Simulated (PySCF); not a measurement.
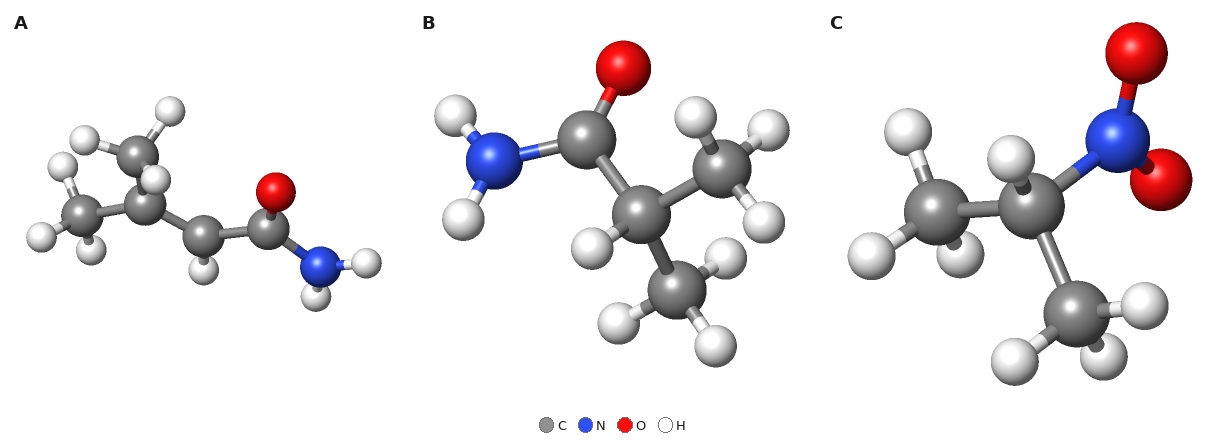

Simulated data, not a measurement (program: PySCF).

**Match each picture to its SMILES.**
(1) CC(C)=CC(N)=O
(2) CC(C)[N+](=O)[O-]
(3) CC(C)C(N)=O

A is (1), B is (3), C is (2).

Run times: 3 timed runs behind this (inputs of 13 to 16 atoms) took 36 to 84 s of wall time each, on one thread of Arm Neoverse V1 or Arm Neoverse V2. The hosts were shared with other jobs.
